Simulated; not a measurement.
Consider Ca3Zn3Pd2.

```
Ca Zn Pd
1.0
     7.42390    0.00000    0.00000
    -3.71195    6.42928    0.00000
     0.00000    0.00000   11.72217
Ca Zn Pd
9 9 6
Direct
  0.32820 0.32820 0.00000
  0.99487 0.66154 0.33333
  0.66154 0.99487 0.66667
  0.67180 0.00000 0.00000
  0.33846 0.33333 0.33333
  0.00513 0.66667 0.66667
  0.00000 0.67180 0.00000
  0.66667 0.00513 0.33333
  0.33333 0.33846 0.66667
  0.01109 0.34443 0.16667
  0.67776 0.67776 0.50000
  0.34443 0.01109 0.83333
  0.65557 0.66667 0.16667
  0.32224 0.00000 0.50000
  0.98891 0.33333 0.83333
  0.33333 0.98891 0.16667
  0.00000 0.32224 0.50000
  0.66667 0.65557 0.83333
  0.66667 0.33333 0.17040
  0.33333 0.66667 0.50373
  0.00000 0.00000 0.83707
  0.00000 0.00000 0.16293
  0.66667 0.33333 0.49627
  0.33333 0.66667 0.82960
```

Space group R32; a cell that goes back to a database of computed crystals (as listed there, or changed since), not necessarily the ambient phase; a generated structure, not necessarily the stable one; changed on purpose from its base cell (volume × 0.97, shape and atoms relaxed).

Method: DFT PBE, scalar-relativistic, plane waves, PAW.

Question: What can the converged valence pseudo-density and electron localisation function tell about the bonding?

Answer: Ca–Pd (3.10 Å): ρ is about 0.14 e/Å³ halfway, with its minimum of 0.12 e/Å³ about 1.4 Å from Ca; the ELF is about 0.20 at the midpoint: no shared electron pair shows on this line.
Ca–Zn (3.11 Å): ρ at the midpoint is about 0.11 e/Å³; the ELF is about 0.20 at the midpoint (no shared electron pair shows on this line).
Ca–Zn (3.15 Å): ρ is about 0.1 e/Å³ halfway; the ELF is about 0.20 at the midpoint (no shared electron pair shows on this line).
Ca–Pd (3.20 Å): ρ is about 0.13 e/Å³ halfway, with its minimum of 0.11 e/Å³ about 1.4 Å from Ca; the ELF is about 0.20 at the midpoint: no localised pair shows between them.

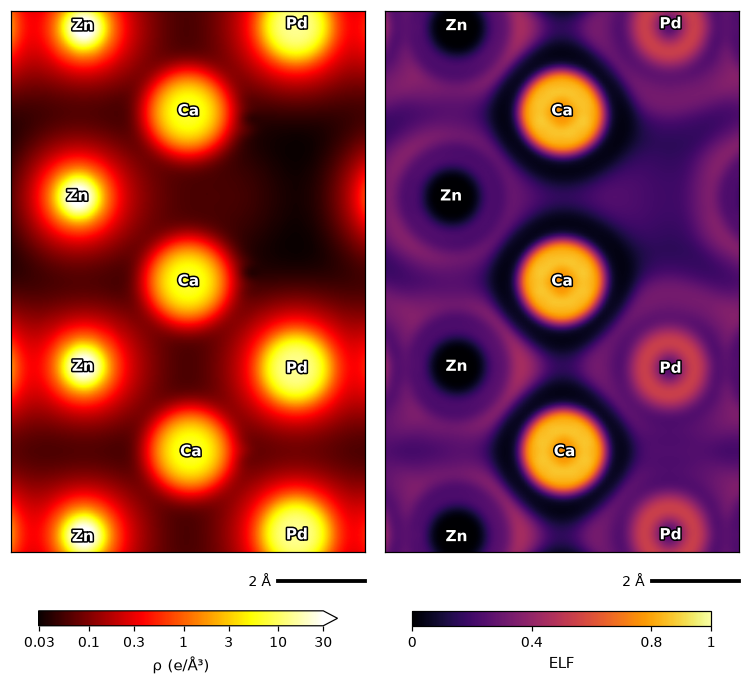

Computed valence pseudo-density and electron localisation function on the (100) plane of the conventional cell, in this order. 

In a PAW calculation such maps are meaningful between the atoms, not at the nuclei.

Timing: the PBE fixed-volume relaxation behind this (8 atoms in its input) took 5.6 min on one thread of Arm Neoverse N1, with a peak memory of 0.58 GiB. Command: `dft run input.yaml --threads 1 --pin off --max-ram 2560MiB --backend cpu --events-out ev --progress --plain --runs-dir out`. The host was shared, and the program was a development build.
